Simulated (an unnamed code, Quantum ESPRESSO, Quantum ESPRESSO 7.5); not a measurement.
**Nb2NS2 MXene, 1 layer: capacitance across a vacuum gap**

How does the Fermi level of Nb2NS2 MXene, 1 layer move as charge is added against a counter-electrode?

Method: plane-wave DFT, LDA, GBRV ultrasoft pseudopotentials (geometry by the unnamed code with PAW datasets; geometry under PBE), in Quantum ESPRESSO 7.5.

## Step 1: Starting point

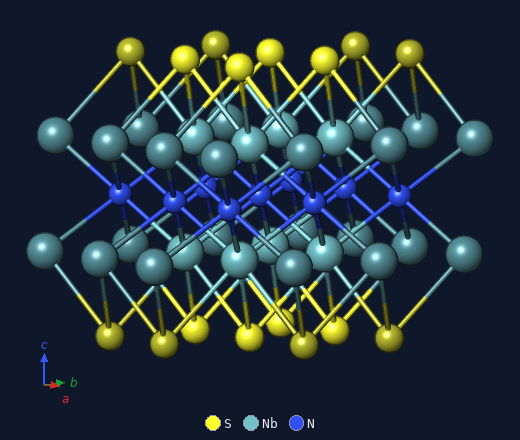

The starting structure, seen from the side, with the c axis up (sulfur yellow, niobium teal, nitrogen blue). 2×2×1 cells are drawn. Some periodic images of atoms are drawn too.

The cell holds 5 atoms: 2 S, 2 Nb and 1 N. Cell: a = 3.079 Å, b = 3.079 Å, c = 22.019 Å, α = 90.0°, β = 90.0°, γ = 120.0°. It derives from Nb2NS2. Vacuum lies along c.

This run has no spin polarisation although its electron count is odd. A spin-polarised state was not tried and may lie lower.

## Step 2: Relaxation with the unnamed code

The geometry comes first, from a plane-wave PAW code, so that the later runs on this slab share one structure.

File input.yaml:

```yaml
crystal:
  lattice:
    - [3.079076, 0.0, 0.0]
    - [-1.539538, 2.6665580362, 0.0]
    - [0.0, 0.0, 22.0189594074]
  atoms:
    - { symbol: S, position: [0.3333333333, 0.6666666667, 0.3633232548] }
    - { symbol: Nb, position: [0.6666666667, 0.3333333333, 0.4448238523] }
    - { symbol: "N", position: [0.0, 0.0, 0.5] }
    - { symbol: Nb, position: [0.3333333333, 0.6666666667, 0.5551761477] }
    - { symbol: S, position: [0.6666666667, 0.3333333333, 0.6366767452] }
kpoints:
  mp_grid: { grid: [12, 12, 1] }
hamiltonian:
  xc: pbe
scf:
  occupations: { method: fermi_dirac, width: 0.05 }
  convergence: { dr2_threshold: 1.0e-08 }
efield:
  axis: 3
  dipole_correction: true
  ramp_position: 0.97
  ramp_width: 0.04
relax:
  f_tol: 0.01
  cell: { fix: [c, alpha, beta] }
output:
  write_potential: true
  write_density: true
  volumetric_format: npy
```

Launch:

```bash
dft run input.yaml --threads 4 --pin off --max-ram 8192MiB --backend cpu --events-out ev --progress --plain --runs-dir out
```

Numbers of over 12 decimals in the logs are rounded to 6 here.

The log of the run:

```text
Warning: relax.cell: scf.convergence.dr2_threshold = 1e-8 eV is looser than the 5e-10 eV advised for a relaxation that steers and ends on the stress (1e-10 eV for each atom of the cell: 5). What an SCF threshold leaves in a stress goes as its square root, and in the free energy as the threshold itself, and one threshold admits the most on a small cell: [figures from the program's tests cut] Set scf.convergence.dr2_threshold to 5e-10 eV or tighter. The threshold is an SCF's pass mark: one that does not reach it within its budget of iterations ends unconverged, or closes short of it on a stop that the run arms, and scf.convergence.dr2_threshold's page says what that costs each kind of run
Engine: dft, aarch64-unknown-linux-gnu
Pseudopotentials: kind: paw
Pseudopotential: S, paw, valence charge 6, recommended cutoff 420 eV (normal), S.paw
Pseudopotential: Nb, paw, valence charge 13, recommended cutoff 420 eV (normal), Nb.paw
Pseudopotential: N, paw, valence charge 5, recommended cutoff 420 eV (normal), N.paw
Functional definition: PBE
  parameter kappa = 0.804
  parameter beta = 0.066725
  exchange = pbe_x(kappa = kappa, mu = beta*pi^2/3)
  correlation = pbe_c(beta = beta)
Crystal: 5 atoms, lattice volume = 180.787 Å³
Basis set: ecut = 420 eV, 3505 PW (Γ), exchange–correlation on 48×48×300 points (8 copies of the dense FFT grid, shifted against one another)
Bands: 27, of which v1, the nominal top of the filled ones, is band 22 counted from 1 (21 counted from 0)
Symmetry: 6 space group operations
k-points: 19 of 144 (time reversal used)
Non-local potential: S, projectors of the file, l = 0: 2, l = 1: 2, l = 2: 2
Non-local potential: Nb, projectors of the file, l = 0: 3, l = 1: 2, l = 2: 2, l = 3: 1
Non-local potential: N, projectors of the file, l = 0: 2, l = 1: 2, l = 2: 1
PAW form: soft (Blöchl's): semilocal exchange-correlation on the pseudo side does not see the compensation charge
PAW one-centre angular grid: S, 110 points (default); XC on 64 Gauss nodes
PAW one-centre angular grid: Nb, 590 points (default); XC on 64 Gauss nodes
PAW one-centre angular grid: N, 110 points (default); XC on 64 Gauss nodes
Initial density: superposition of atomic densities (neutral atoms: chi_scale 0, normalization atom), corrected by the library's trained network
Initial wavefunctions: pseudopotential atomic-orbital guess
Functional: x = pbe(κ = 0.804, μ = 0.219515), c = pbe(β = 0.066725)
SCF iter   1: F=—  HF=-11297.187479 eV  |F-HF|=—  |Δ(HF+E_count)|=         —  Δρ=4.65e-3  dr2=7.82e-2  ethr=1.77e-3  p=0.000 e·Å  D=3.38e-4 V/Å  ΔV_dip=-0.01 eV  dr2_dipole=7.41e-6  V_vac-E_F(+/−)=5.20/5.20 eV  ⟨swp⟩=8.8  Hψ=3041  notcnv=0
efield: sawtooth ramp at fractional position 0.9700 (set: `efield.ramp_position`, or a place that a band, a saddle search or an elastic batch's reference lends), width 0.0400; the density the first Hamiltonian is built on has a dipole p = 0.000 e·Å; the dipole correction subtracts the counter field D = 3.38e-4 V/Å, which shifts the + side's vacuum level by -0.01 eV against the − side's; the planar-averaged density in the ramp window peaks in size at 4.9e-5 e/Å³
preconditioner: auto → LDOS  [metal: Δε(μ)=0.018 eV  Ē_g=8.204 eV  σ=0.050 eV  W_gap=0.09  n_scr=14 (ndim 8)  ℏωp=14.4 eV  f_vac=0.572  D(μ)=2.34/eV (n_scr^D=10)  β→1.0]
SCF iter   2: F=—  HF=-11297.182988 eV  |F-HF|=—  |Δ(HF+E_count)|=   4.49e-3  Δρ=1.17e-3  dr2=6.07e-3  ethr=1.82e-4  p=-0.000 e·Å  D=-5.87e-5 V/Å  ΔV_dip=0.00 eV  dr2_dipole=3.29e-8  V_vac-E_F(+/−)=5.18/5.18 eV  ⟨swp⟩=2.6  Hψ=945  notcnv=0  defer=3
SCF iter   3: F=—  HF=-11297.182784 eV  |F-HF|=—  |Δ(HF+E_count)|=   2.05e-4  Δρ=2.76e-4  dr2=3.58e-4  ethr=1.41e-5  p=0.000 e·Å  D=2.86e-5 V/Å  ΔV_dip=-0.00 eV  dr2_dipole=6.41e-8  V_vac-E_F(+/−)=5.17/5.17 eV  ⟨swp⟩=2.6  Hψ=831  notcnv=0  defer=3
SCF iter   4: F=—  HF=-11297.182783 eV  |F-HF|=—  |Δ(HF+E_count)|=   1.18e-6  Δρ=6.26e-5  dr2=1.84e-5  ethr=8.31e-7  p=-0.000 e·Å  D=-1.28e-5 V/Å  ΔV_dip=0.00 eV  dr2_dipole=8.22e-9  V_vac-E_F(+/−)=5.18/5.18 eV  ⟨swp⟩=3.1  Hψ=999  notcnv=0  defer=3
SCF iter   5: F=—  HF=-11297.182726 eV  |F-HF|=—  |Δ(HF+E_count)|=   5.63e-5  Δρ=1.76e-5  dr2=7.87e-7  ethr=4.29e-8  p=0.000 e·Å  D=3.37e-6 V/Å  ΔV_dip=-0.00 eV  dr2_dipole=2.06e-10  V_vac-E_F(+/−)=5.18/5.18 eV  ⟨swp⟩=2.6  Hψ=807  notcnv=0  defer=3
SCF iter   6: F=—  HF=-11297.182767 eV  |F-HF|=—  |Δ(HF+E_count)|=   4.10e-5  Δρ=5.40e-6  dr2=1.08e-7  ethr=1.83e-9  p=-0.000 e·Å  D=-2.44e-6 V/Å  ΔV_dip=0.00 eV  dr2_dipole=4.13e-10  V_vac-E_F(+/−)=5.18/5.18 eV  ⟨swp⟩=2.7  Hψ=1055  notcnv=0  defer=3
SCF iter   7: F=-11297.182767 eV  HF=-11297.182767 eV  |F-HF|=8.67e-9  |Δ(HF+E_count)|=   6.82e-9  Δρ=1.90e-6  dr2=6.34e-9  ethr=2.33e-11  p=0.000 e·Å  D=5.98e-7 V/Å  ΔV_dip=-0.00 eV  dr2_dipole=1.34e-12  V_vac-E_F(+/−)=5.18/5.18 eV  ⟨swp⟩=8.7  Hψ=4449  notcnv=0
SCF 1 converged in 7 iterations: F = -11297.182767 eV  dr2 = 6.34e-9
  greatest PAW one-centre occupation: 0.998 electrons in one spin orbital (limit 2), on the Nb atom at site 1 (counted from 0), in its partial waves of l = 0
relax step   1: F+E_penalty+E_count = -11297.18276738 eV  Δ(F+E_penalty+E_count) = +0.000e0 eV  max|allowed force component| = 1.534e0 eV/Å  Δτ_max = 0.0000 Å  P = +4.013 GPa  Ω = 180.787 Å³  fix = [c, alpha, beta]  reactions: c -2.540 GPa  (7 SCF iters, accepted)
Crystal: 5 atoms, lattice volume = 198.835 Å³
Basis set: ecut = 420 eV, 3985 PW (Γ), exchange–correlation on 48×48×300 points (8 copies of the dense FFT grid, shifted against one another)
Initial density: handed on by an earlier stage of this run
Initial wavefunctions: those handed on with the density
iter 1 solved again at ethr=5.64e-4 eV; its pass at ethr=3.10e-3 eV (dr2=2.43e-1 eV) is discarded
SCF iter   1: F=—  HF=-11297.945428 eV  |F-HF|=—  |Δ(HF+E_count)|=         —  Δρ=9.30e-3  dr2=2.46e-1  ethr=5.64e-4  p=0.000 e·Å  D=5.97e-7 V/Å  ΔV_dip=-0.00 eV  dr2_dipole=2.55e-12  V_vac-E_F(+/−)=4.99/4.99 eV  ⟨swp⟩=1.3  Hψ=3695  notcnv=0
efield: sawtooth ramp at fractional position 0.9700 (set: `efield.ramp_position`, or a place that a band, a saddle search or an elastic batch's reference lends), width 0.0400; the density the first Hamiltonian is built on has a dipole p = 0.000 e·Å; the dipole correction subtracts the counter field D = 5.97e-7 V/Å, which shifts the + side's vacuum level by -0.00 eV against the − side's; the planar-averaged density in the ramp window peaks in size at 8.4e-7 e/Å³
[...]
relax step   4: F+E_penalty+E_count = -11298.00036373 eV  Δ(F+E_penalty+E_count) = -4.882e-2 eV  max|allowed force component| = 1.022e-1 eV/Å  Δτ_max = 0.0727 Å  P = -0.091 GPa  Ω = 208.227 Å³  energy of the carried Pulay correction = -8.762e-3 eV  fix = [c, alpha, beta]  reactions: c -0.088 GPa  (7 SCF iters, accepted)
[...]
relax step   5: F+E_penalty+E_count = -11298.00091848 eV  Δ(F+E_penalty+E_count) = -5.548e-4 eV  max|allowed force component| = 1.203e-2 eV/Å  Δτ_max = 0.0042 Å  P = +0.019 GPa  Ω = 207.812 Å³  energy of the carried Pulay correction = -8.639e-3 eV  fix = [c, alpha, beta]  reactions: c -0.023 GPa  (5 SCF iters, accepted)
[...]
relax step   6: F+E_penalty+E_count = -11298.00090701 eV  Δ(F+E_penalty+E_count) = +1.148e-5 eV  max|allowed force component| = 3.810e-4 eV/Å  Δτ_max = 0.0004 Å  P = -0.018 GPa  Ω = 207.917 Å³  energy of the carried Pulay correction = -8.670e-3 eV  fix = [c, alpha, beta]  reactions: c -0.052 GPa  (5 SCF iters, accepted)
[...]
relax step   7: F+E_penalty+E_count = -11298.02019333 eV  Δ(F+E_penalty+E_count) = -1.929e-2 eV  max|allowed force component| = 5.858e-4 eV/Å  Δτ_max = 0.0000 Å  P = +0.095 GPa  Ω = 207.917 Å³  fix = [c, alpha, beta]  reactions: c -0.003 GPa  stress off target by 1.45e-1 GPa on what of the cell is left free  SCF on the basis re-selected at this cell (its energy is not comparable with the rows above)  (5 SCF iters)
[...]
relax step   8: F+E_penalty+E_count = -11298.02029155 eV  Δ(F+E_penalty+E_count) = -9.822e-5 eV  max|allowed force component| = 9.496e-4 eV/Å  Δτ_max = 0.0031 Å  P = +0.005 GPa  Ω = 208.434 Å³  energy of the carried Pulay correction = -1.487e-4 eV  fix = [c, alpha, beta]  reactions: c -0.001 GPa  (5 SCF iters, accepted)
iter 1 solved again at ethr=8.43e-8 eV; its pass at ethr=3.10e-3 eV (dr2=3.63e-5 eV) is discarded
SCF iter   1: F=—  HF=-11298.020611 eV  |F-HF|=—  |Δ(HF+E_count)|=         —  Δρ=9.86e-6  dr2=2.35e-8  ethr=8.43e-8  p=0.000 e·Å  D=1.88e-7 V/Å  ΔV_dip=-0.00 eV  dr2_dipole=6.86e-12  V_vac-E_F(+/−)=5.43/5.43 eV  ⟨swp⟩=5.1  Hψ=4892  notcnv=0
efield: sawtooth ramp at fractional position 0.9700 (set: `efield.ramp_position`, or a place that a band, a saddle search or an elastic batch's reference lends), width 0.0400; the density the first Hamiltonian is built on has a dipole p = 0.000 e·Å; the dipole correction subtracts the counter field D = 1.88e-7 V/Å, which shifts the + side's vacuum level by -0.00 eV against the − side's; the planar-averaged density in the ramp window peaks in size at 2.5e-7 e/Å³
preconditioner: auto → LDOS  [insulator: Δε(μ)=0.183 eV  Ē_g=7.887 eV  σ=0.050 eV  W_gap=0.68  n_scr=14 (ndim 8)  ℏωp=13.4 eV  f_vac=0.601  D(μ)=1.37/eV (n_scr^D=6)  ε∞_Penn≈3.9  β→1.0]
SCF iter   2: F=—  HF=-11298.020465 eV  |F-HF|=—  |Δ(HF+E_count)|=   1.46e-4  Δρ=4.05e-6  dr2=3.21e-8  ethr=5.45e-11  p=-0.000 e·Å  D=-1.45e-7 V/Å  ΔV_dip=0.00 eV  dr2_dipole=1.77e-11  V_vac-E_F(+/−)=5.43/5.43 eV  ⟨swp⟩=3.8  Hψ=1361  notcnv=0
SCF iter   3: F=-11298.020465 eV  HF=-11298.020465 eV  |F-HF|=2.58e-10  |Δ(HF+E_count)|=   2.06e-9  Δρ=9.13e-7  dr2=1.99e-9  ethr=2.33e-11  p=0.000 e·Å  D=2.30e-7 V/Å  ΔV_dip=-0.00 eV  dr2_dipole=1.19e-13  V_vac-E_F(+/−)=5.43/5.43 eV  ⟨swp⟩=11.3  Hψ=4270  notcnv=0
SCF 9 converged in 3 iterations: F = -11298.020465 eV  dr2 = 1.99e-9
relax step   9: F+E_penalty+E_count = -11298.02046488 eV  Δ(F+E_penalty+E_count) = -1.733e-4 eV  max|allowed force component| = 9.361e-4 eV/Å  Δτ_max = 0.0000 Å  P = +0.005 GPa  Ω = 208.434 Å³  fix = [c, alpha, beta]  reactions: c -0.001 GPa  stress off target by 7.43e-3 GPa on what of the cell is left free  SCF on the basis re-selected at this cell (its energy is not comparable with the rows above)  (3 SCF iters)
basis re-selected at this cell: Δ(F+E_penalty+E_count) = -1.733e-4 eV, ΔP = +0.000 GPa vs the last step (what re-selecting the basis moved, of the pressure what is left beyond the Pulay correction that the steps carried, after the strain that the cell walked since its last selection, with what the two solves' SCF thresholds leave and, on support functions, any second-order correction that the steps lacked; it is no m [...]
WARN: The output density's exchange-correlation potential varies sharply where the density is thin. Do not read a vacuum level from v_tot or v_xc, or from such a field of the output density. On a cell that repeats whose density bears no net charge and no dipole along the vacuum's axis use v_es (v_loc + v_h of the components); under efield.dipole_correction with no amplitude use v_es + v_field, which holds any externa [...]
SCF converged after 3 iterations
Free energy (F): -11298.020465 eV
Harris-Foulkes:  -11298.020465 eV  (|F-HF|=2.58e-10)
Internal energy: -11298.008586 eV  (E = F + TS)
E sigma→0 (E₀):  -11298.014525 eV
Entropy (-TS):   -0.011879 eV (-2.376 meV/atom)
Fermi energy:    1.452508 eV
Dipole field:    D = -0.000000 V/Å  (p = -0.000000 e·Å, saw-weighted, corrected)
Work function:   Φ+ = 5.4339 eV   Φ− = 5.4339 eV
Levels:          The Fermi level and band energies are counted from a zero that moves with the ramp; work functions are not
--- Per-component energies (eV) ---
  E_band       = -710.039407
  E_kinetic    = 1133.465876
  E_local      = -35750.355585  (includes V_loc(G=0)·N_el)
  E_nonlocal   = 338.693387
  E_hartree    = 17244.510540
  E_xc         = -606.774285
  E_vxc        = -679.082327  (∫ρ·V_xc dr)
  E_paw        = -7473.057749  (= ΣΔE_a)
  E_vpaw       = -241.780461  (= ΣTr[D̂ρ^β])
  E_aug_tail   = 0.000107  (compensation charges beyond the density's cutoff)
  E_efield     = 0.000000  (sawtooth field / dipole correction)
  E_vefield    = 0.000002  (∫n·V_field dr)
  E_ewald      = 13815.509124
  E_smearing   = -0.011879  (= −TS)
  E_closure    = -0.000000  (closes the sum)
  Σ components = -11298.020465   (vs F -11298.020465, Δ=0.00e0)
--- Forces (eV/Å), atoms counted from 1 ---
  atom   1  S      0.00000000    -0.00000000    -0.00023539
  atom   2  Nb     0.00000000     0.00000000     0.00093562
  atom   3  N     -0.00000000     0.00000000     0.00000015
  atom   4  Nb     0.00000000    -0.00000000    -0.00093604
  atom   5  S     -0.00000000     0.00000000     0.00023590
  max |Σ_I F_I| component: 2.45e-7 eV/Å
--- Stress (GPa, compression-positive) ---
        0.007428       0.000000      -0.000000
        0.000000       0.007428      -0.000000
       -0.000000      -0.000000      -0.000866
  P = ⅓ Tr σ = 0.0047 GPa (0.047 kbar)
--- Band table (eV; the first three rows and the last of 19) ---
  k-point 0: bands = [... 18 lower, 0.0951, 0.0951, 0.6614, 0.6614, 1.1878, 2.2272, 2.5697, 2.5697, ... 1 higher]
  k-point 1: bands = [... 18 lower, -0.3753, -0.2678, 0.5270, 1.0033, 1.3946, 2.4241, 2.6477, 2.6757, ... 1 higher]
  k-point 2: bands = [... 18 lower, -0.5108, -0.5071, 0.0148, 1.3019, 1.7325, 2.5155, 3.1018, 3.1339, ... 1 higher]
  k-point 18: bands = [... 18 lower, -1.9793, -1.9793, 1.3464, 1.3464, 1.8679, 3.5840, 3.5840, 4.0752, ... 1 higher]
--- Relaxed structure (7 steps of the walk, 7 accepted, 2 SCFs on fresh bases) ---
  F+E_penalty+E_count = -11298.02046488 eV   max|allowed force component| = 9.361e-4 eV/Å   (the final SCF, on the basis selected at the relaxed cell)
  cell:  # Å, volume = 208.4344 Å³
    - [3.306138, 1.6805992233168976e-17, 0]
    - [-1.653069, 2.863200, 0]
    - [0, 0, 22.0189594074]
  atoms:
    - { symbol: S, position: [0.333333, 0.666667, 0.375382] }
    - { symbol: Nb, position: [0.666667, 0.333333, 0.448197] }
    - { symbol: N, position: [0, 0, 0.500000] }
    - { symbol: Nb, position: [0.333333, 0.666667, 0.551803] }
    - { symbol: S, position: [0.666667, 0.333333, 0.624618] }
```

Run time: 18 s. Hardware: 4 threads of Arm Neoverse V2, shared host; peak memory 0.52 GiB; 67 s of CPU time.

Relaxation path:

| step | energy less that of the first step (eV) | largest force component (eV/Å) | pressure (GPa) | volume (Å³) |
| --- | --- | --- | --- | --- |
| 1 | 0.0000 | 1.5344 | 4.01 | 180.79 |
| 2 | -0.7257 | 0.3965 | 0.85 | 198.84 |
| 3 | -0.7688 | 0.5731 | 0.38 | 212.51 |
| 4 | -0.8176 | 0.1022 | -0.09 | 208.23 |
| 5 | -0.8182 | 0.0120 | 0.02 | 207.81 |
| 6 | -0.8181 | 0.0004 | -0.02 | 207.92 |
| 7* | -0.8374 | 0.0006 | 0.10 | 207.92 |
| 8 | -0.8375 | 0.0009 | 0.00 | 208.43 |
| 9* | -0.8377 | 0.0009 | 0.00 | 208.43 |

Relaxation steps marked * repeat the geometry before them on a plane-wave basis chosen anew for their cell, so energy and pressure can jump there.

Forces are held to the 6 operations that the run works with; a distortion that breaks them can't arise in this run.

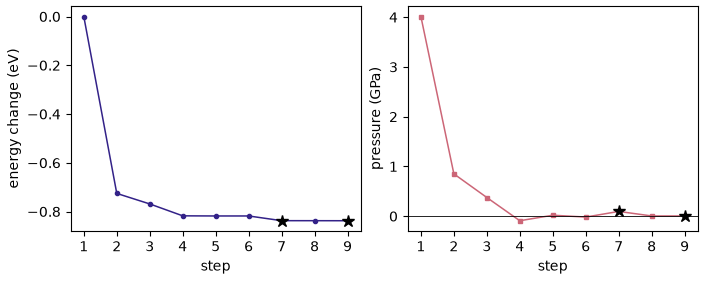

Energy and pressure along the relaxation. Stars mark steps on a basis chosen anew.

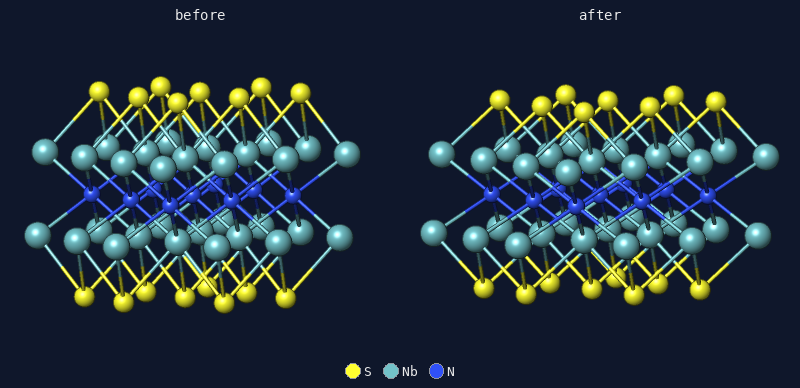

The structure before and after the relaxation, drawn at the same scale.

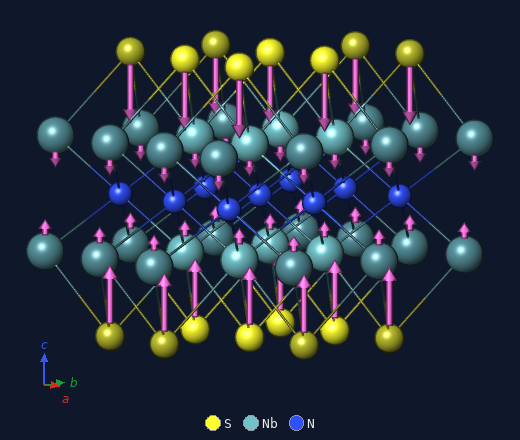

Displacements in the relaxation, exaggerated, measured against the changing cell; the longest in the cell stands for 0.27 Å. 2×2×1 cells are drawn. Some periodic images of atoms are drawn too.

| cell as run | before | after | change |
| --- | --- | --- | --- |
| a (Å) | 3.079 | 3.306 | +7.4 % |
| b (Å) | 3.079 | 3.306 | +7.4 % |

The atoms that moved most (Å, along periodic axes as changes of fractional coordinates times the final cell, across vacuum about the mean position):

| atom | dx | dy | dz | length |
| --- | --- | --- | --- | --- |
| S1 | 0.000 | 0.000 | 0.266 | 0.266 |
| S5 | 0.000 | 0.000 | -0.266 | 0.266 |
| Nb4 | 0.000 | 0.000 | -0.074 | 0.074 |
| Nb2 | 0.000 | 0.000 | 0.074 | 0.074 |

Final coordinates:

```xyz
5
Lattice="3.3061 0.0000 0.0000 -1.6531 2.8632 0.0000 0.0000 0.0000 22.0190" Properties=species:S:1:pos:R:3
S     0.0000    1.9088    8.2655
Nb    1.6531    0.9544    9.8688
N     0.0000    0.0000   11.0095
Nb    0.0000    1.9088   12.1501
S     1.6531    0.9544   13.7534
```

Read from the output:

```
free energy                     : -11298.0205 eV
energy at zero smearing         : -11298.0145 eV
smearing term TS                : 0.01188 eV
Fermi energy                    : 1.453 eV
symmetry operations             : 6
work function of the upper face : 5.434 eV
work function of the lower face : 5.434 eV
dipole along the normal         : -2.60e-7 e·Å
```

(Continued in part 2 of 5.)

[Logs are printed without paths, hosts, clocks, repeated set-up lines and the standing remarks that a program may print on its own settings, such as how far it seeks lower states.]

[Hosts, paths, dates, database ids (printed as entryN), source tags and the programs' standing remarks are cut or masked in the printed files.]

[Maps of the electrostatic potential energy from the unnamed code leave out the sawtooth potential of an applied field or a dipole correction, so their vacuum need not be flat; planar profiles and work functions include it.]
